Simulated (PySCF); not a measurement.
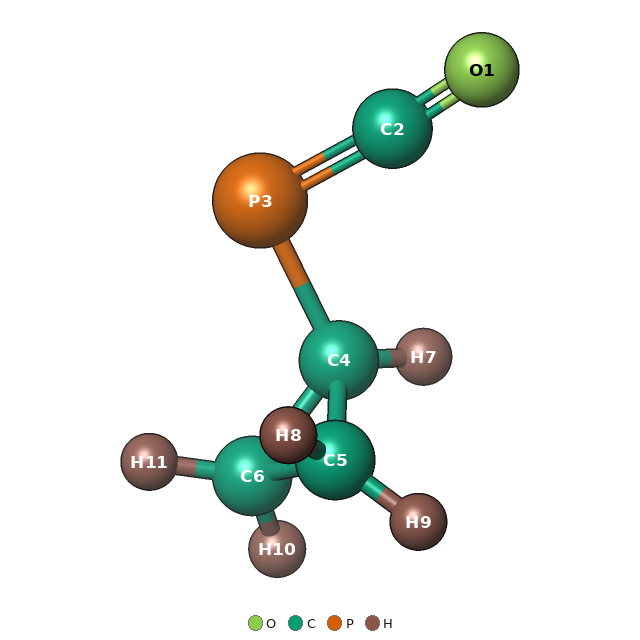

The computed structure is the end point of a GFN2-xTB optimisation. No frequency run is at hand to confirm it as a minimum. Properties computed with B3LYP/pcJ-1 indirect spin-spin coupling, non-relativistic, gas phase (PySCF 2.14.0). Isotopes: 13C, 1H, 17O, 31P.

Give the spin–spin coupling constants of these pairs, with the number of bonds between them: C2/P3, P3/C4, O1/P3, P3/H7, P3/C5, P3/C6, P3/H9, P3/H8, P3/H11, P3/H10.

```
   pair  bonds apart  J (Hz)
 C2, P3            1   −93.3
 P3, C4            1   −42.0
 O1, P3            2    16.8
 P3, H7            2     1.2
 P3, C5            2    −4.9
 P3, C6            2    31.0
 P3, H9            3    −0.7
 P3, H8            3    15.0
P3, H11            3    15.1
P3, H10            3    15.1
```

The geometry is semi-empirical. Around P such bond lengths and angles can be off by a tenth of an ångström or more and by several degrees, and values that hang on the shape move with them.

Timing: the B3LYP/pcJ-1 indirect spin-spin coupling run behind this (11 atoms in its input) took 26 s of wall time on one thread (processor not recorded).
